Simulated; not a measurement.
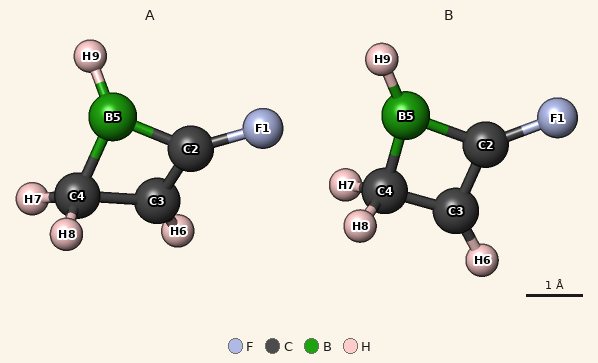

Two geometries of C₃H₄BF, drawn at one scale. One is the start of a relaxation, the other its converged end. The picture is a ball-and-stick view, seen from a free direction.

Level of theory: UKS CAM-B3LYP/STO-3G. (collinear spin; force threshold 0.02 eV/Å; at most 40 steps)

Q: Which geometry has the lower energy?

A: Structure A is the relaxed one. The run prepares the start of a later molecular dynamics calculation, from a guessed geometry. The largest move after the best rigid fit is that of H6, 0.71 Å. By element the largest moves are H 0.71 Å, F 0.42 Å, C 0.34 Å, B 0.12 Å. Among the contacts that change: C3–C4 1.368 → 1.534 Å, C4–B5 1.506 → 1.589 Å, C2–B5 1.587 → 1.515 Å, B5–H9 1.210 → 1.167 Å. Among the angles between lasting bonds that change: C3–C4–B5 95.3° → 76.1°, C4–B5–H9 144.4° → 132.1°, C2–B5–C4 80.2° → 91.4°. Among other motions, torsion angles change about C3–C4 by about 30°. After 22 accepted moves (24 points after the start) the energy has fallen by 134.6 kJ/mol. The largest force component goes from 8.3 to 0.007 eV/Å. The line search rejected the trial steps at points 9, 18 of the run, counted from 0. The forces were under the threshold at step 5 (counted from 0), but the run went on from there. Cost: 25 s on 1 thread of AMD EPYC 9R45 96-Core Processor (Zen 5), on a shared host, peak memory 0.16 GiB.

Limits of the set-up: STO-3G is a minimal basis, so the numbers are rough.
